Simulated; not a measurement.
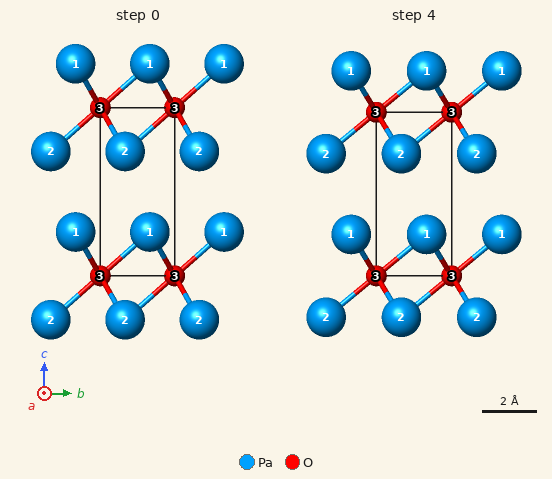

The structure of solid Pa$_{2}$O (built on the antiCdI2 type) (coarse preliminary run) before (left) and after (right) a relaxation, at one scale.

Style: ball-and-stick. Shown: the cell of the calculation, along the a axis.

Case: volume 18.648 Å^3/atom.

Method: DFT PBEsol, scalar-relativistic, plane waves, PAW.

Input
```yaml
crystal:
  lattice:
    - [3.2050787045, 0.0, 0.0]
    - [-1.6025393523, 2.7756795792, 0.0]
    - [0.0, 0.0, 6.2886456478]
  atoms:
    - { symbol: Pa, position: [0.3333333333, 0.6666666667, 0.2607511741], spin: 0.05 }
    - { symbol: Pa, position: [0.6666666667, 0.3333333333, 0.7392488259], spin: 0.05 }
    - { symbol: O, position: [0.0, 0.0, 0.0] }
basis:
  ecutwfc: 420
  ecutrho_ratio: 4
kpoints:
  mp_grid: { grid: [6, 6, 4] }
hamiltonian:
  xc: pbesol
scf:
  occupations: { method: gaussian, width: 0.05 }
output:
  forces: true
  stress: true
  eigenvalues: true
  populations: true
magnetization:
  spin_polarized: true
relax:
  f_tol: 0.04
  max_steps: 40
  cell: { stress_tol: 0.4, fix: [volume] }
```

Q: What changed between the two?

A: Over 2 accepted moves (4 points after the start) the energy falls by 15.1 meV per atom. The largest force component goes from 0.74 to 0.037 eV/Å. Pressure: −1.73 GPa at the start and 0.49 GPa at the end. The line search rejected the trial step at point 1 of the run. The SCF was repeated once at an unchanged geometry on a basis and grid sized afresh for the cell, which shifted the energy by 0.3 meV per atom at most. The largest moves relative to the cell, 0.047 Å, are those of Pa1 and Pa2. Pa1 goes along −c. O stays in place. The drawn cell changes at constant volume: a = b 3.205 → 3.250 Å (+1.4 %), c 6.289 → 6.116 Å (−2.8 %). Some distances before and after: Pa1–Pa1 3.205 → 3.250 Å, Pa1–O3 2.472 → 2.432 Å, Pa1–Pa2 3.533 → 3.556 Å. Bond angles that change, for instance: Pa1–O3–Pa1 80.8° → 83.8°, O3–Pa1–O3 80.8° → 83.8°, Pa1–O3–Pa2 99.2° → 96.2°. The space group stays P-3m1 (No. 164). The program noted that the starting moments weren't kept. The run took roughly 40 core-seconds on a shared host.
